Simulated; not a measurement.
**Geometry relaxation, with input and output: Pt**

The run: geometry relaxation of Pt (P3m1, 12 atoms in the cell). Method and program: DFT PBE, scalar-relativistic, plane waves, PAW.

The structure was built on a prototype by a generator; it need not be a known phase. The run did not end well. It belongs to a series of runs on one base structure; here: stacking ABCACBCABCBC. Figures and captions count atoms from 1; the log counts them from 0 in places.

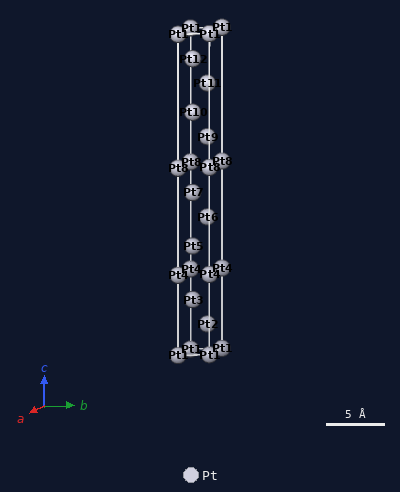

*The starting structure (spheres-only view of the cell of the calculation, seen slightly off an axis; atoms are numbered from 1 in the order of the input).*

### Input file
```yaml
crystal:
  lattice:
    - [2.7588687708, 0.0, 0.0]
    - [-1.3794343854, 2.3892504412, 0.0]
    - [0.0, 0.0, 28.6803355829]
  atoms:
    - { symbol: Pt, position: [0.0, 0.0, 0.0] }
    - { symbol: Pt, position: [0.3333333333, 0.6666666667, 0.0833333333] }
    - { symbol: Pt, position: [0.6666666667, 0.3333333333, 0.1666666667] }
    - { symbol: Pt, position: [0.0, 0.0, 0.25] }
    - { symbol: Pt, position: [0.6666666667, 0.3333333333, 0.3333333333] }
    - { symbol: Pt, position: [0.3333333333, 0.6666666667, 0.4166666667] }
    - { symbol: Pt, position: [0.6666666667, 0.3333333333, 0.5] }
    - { symbol: Pt, position: [0.0, 0.0, 0.5833333333] }
    - { symbol: Pt, position: [0.3333333333, 0.6666666667, 0.6666666667] }
    - { symbol: Pt, position: [0.6666666667, 0.3333333333, 0.75] }
    - { symbol: Pt, position: [0.3333333333, 0.6666666667, 0.8333333333] }
    - { symbol: Pt, position: [0.6666666667, 0.3333333333, 0.9166666667] }
basis:
  ecutwfc: 420
kpoints:
  mp_grid: { grid: [18, 18, 2] }
hamiltonian:
  xc: pbe
scf:
  occupations: { method: gaussian, width: 0.1 }
output:
  forces: true
  stress: true
  eigenvalues: true
  populations: true
relax:
  adjacent_minimum: "off"
  f_tol: 0.01
  max_steps: 45
  cell: { stress_tol: 0.05 }
```

Hardware: 1 thread of Intel Xeon @ 2.50GHz (Skylake/Cascade Lake), 189 GiB of memory available, shared host.

Run as:
```bash
dft run input.yaml --threads 1 --pin off --max-ram 2560MiB --backend cpu --events-out ev --progress --plain --runs-dir out
```

### What the program printed
```
Engine: dft, x86_64-unknown-linux-gnu
Pseudopotentials: kind: paw
Pseudopotential: Pt, paw, valence charge 18, recommended cutoff 420 eV (normal), Pt.paw
Functional definition: PBE
  parameter kappa = 0.804
  parameter beta = 0.06672455060314922
  exchange = pbe_x(kappa = kappa, mu = beta*pi^2/3)
  correlation = pbe_c(beta = beta)
Crystal: 12 atoms, lattice volume = 189.050 Å³
Basis set: ecut = 420 eV, 3677 PW (Γ), exchange–correlation on 40×40×384 points (8 copies of the dense FFT grid, shifted against one another)
Bands: 130, of which v1, the nominal top of the filled ones, is band 108 counted from 1 (107 counted from 0)
Symmetry: 6 space group operations
Space group: P3m1 (ITA 156), of the structure as read, at distance tolerance 5.7e-5 Å
k-points: 74 of 648 (time reversal used)
Non-local potential: Pt, projectors of the file, l = 0: 3, l = 1: 2, l = 2: 2, l = 3: 1
PAW form: soft (Blöchl's): semilocal exchange-correlation on the pseudo side does not see the compensation charge
PAW one-centre angular grid: Pt, 590 points (default); XC on 64 Gauss nodes
Initial density: superposition of atomic densities (neutral atoms: chi_scale 0, normalization atom), corrected by the library's trained network
Initial wavefunctions: pseudopotential atomic-orbital guess
Functional: x = pbe(κ = 0.804, μ = 0.2195149727645171), c = pbe(β = 0.06672455060314922)
SCF iter   1: F=—  HF=-150275.888847 eV  |F-HF|=—  |Δ(HF+E_count)|=         —  Δρ=6.00e-3  dr2=5.89e-2  ethr=1.77e-3  ⟨swp⟩=5.2  Hψ=31498  notcnv=0  defer=359
preconditioner: auto → Kerker (q_TF=auto, 2.790 Å⁻¹)  [metal: Δε(μ)=0.002 eV  Ē_g=8.556 eV  σ=0.100 eV  W_gap=0.01  n_scr=78 (ndim 8)  ℏωp=29.6 eV  f_vac=0.000  D(μ)=19.71/eV (n_scr^D=224)]
```

### Outcome

- outcome: stopped at the time limit
- space group (tolerance 0.01 Å): P3m1 (156)
- wall time: 96 s
- peak memory: 1.3 GiB

### Diagnosis

The run was cut off by its time limit, so the output is incomplete.
